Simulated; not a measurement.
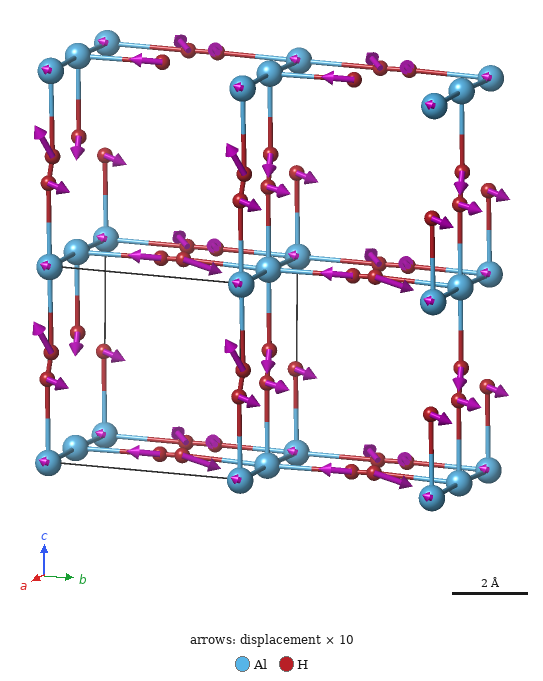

This is a relaxation of a crystal of AlH₄ (a generated structure, set up in P1) (coarse preliminary run). The starting structure is drawn; purple arrows show the displacements (the part carried along by the change of the cell is left out), 10 times their true length.

A ball-and-stick model of the cell of the calculation, repeated 1 × 2 × 2 with one cell outlined, seen slightly off an axis.

Method: DFT PBE, scalar-relativistic, plane waves, PAW. Settings: plane-wave cutoff 420 eV; k-point mesh 4 × 4 × 4; occupations gaussian; smearing width 0.2 eV; no spin polarisation; cell and atoms relaxed; force threshold 0.025 eV/Å; at most 60 steps.

**Atoms of which element are displaced furthest, and by how much?**

Hydrogen: up to 0.11 Å, against 0.03 Å for aluminium.

**What happened in the run?**

Over 7 accepted moves (8 points after the start) the energy falls by 0.497 eV per cell of the calculation. The largest force component goes from 5.3 to 0.003 eV/Å. Pressure: 2.41 GPa at the start and 0.00 GPa at the end. The SCF was repeated once at an unchanged geometry on a basis and grid sized afresh for the cell, which shifted the energy by 0.7 meV per cell of the calculation at most. The largest move relative to the cell is that of an H atom, 0.11 Å along [−1 3 −1]. By element the largest moves are H 0.11 Å, Al 0.03 Å. The drawn cell changes as follows: a 4.993 → 5.166 Å (+3.5 %), b 5.395 → 5.224 Å (−3.2 %), c 5.285 → 5.186 Å (−1.9 %), α 92.2° → 90.8°, β 91.2° → 90.1°, γ 89.4° → 90.0°; the volume changes by −1.6 %. Among the contacts that change: Al–H 2.390 → 2.206 Å, H–H 0.654 → 0.815 Å, Al–H 2.356 → 2.205 Å, Al–H 2.309 → 2.186 Å. The space group, which depends on the tolerance, stays P1 (No. 1).

Run time: the PBE cell relaxation behind this (10 atoms in its input) took 1.8 min on one thread of Intel Xeon at 2.7 GHz, with a peak memory of 0.41 GiB. Launch command: `dft run input.yaml --threads 1 --pin off --max-ram 2560MiB --backend cpu --events-out ev --progress --plain --runs-dir out`. The host was shared, and the program was a development build.
